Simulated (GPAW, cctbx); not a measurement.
# How the cutoff changes the density of CaF₂

CaF₂, cubic, space group Fm3̄m (No. 225), with a = 5.486 Å. Three structure factors of the conventional cell, by PBE in GPAW, with cutoffs from 300 eV to 750 eV on a 6 × 6 × 6 mesh. The geometry is the one relaxed with PBE.

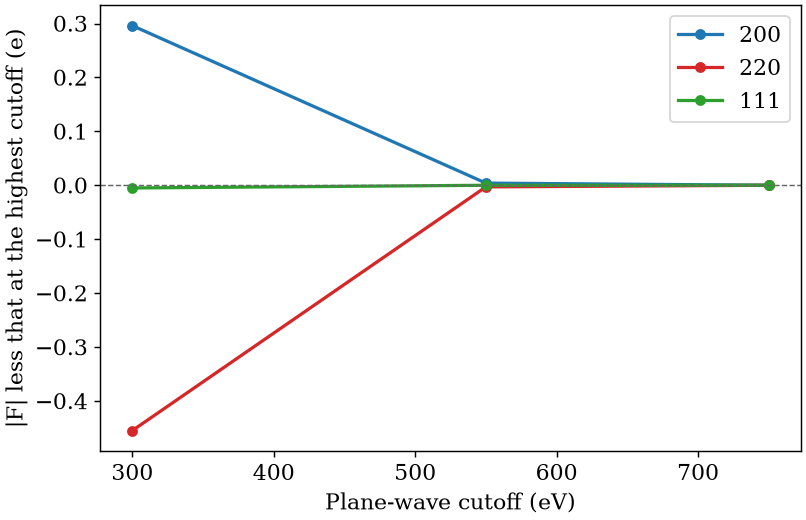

At 300 eV the worst of the three is off by 0.455 e from the last run. From 550 eV on, all three stay within 0.005 e of it. Bonding changes these structure factors by 2.00, 1.29 and 0.60 e.

Values given without a source come from calculations.

Wall times of the underlying runs (CaF2), on shared hosts:

| program | run | level | atoms | k-mesh | cutoff | hardware | runs | wall time |
| --- | --- | --- | --- | --- | --- | --- | --- | --- |
| GPAW | SCF and density | PBE | 3 | 6×6×6 | 550 eV | 4 MPI ranks of Arm Neoverse V2 | 1 | 4.7 s |
| cctbx | structure factors | – | – | – | – | 1 thread of Arm Neoverse V2 | 3 | 0.25 to 0.31 s each |
| GPAW | SCF and density | PBE | 3 | 6×6×6 | 300 eV | 4 MPI ranks of Arm Neoverse V2 | 1 | 3.7 s |
| GPAW | SCF and density | PBE | 3 | 6×6×6 | 750 eV | 4 MPI ranks of Arm Neoverse V2 | 1 | 5.7 s |

Each time is that of one step. Some steps read the files of earlier runs, which need not all be listed here.
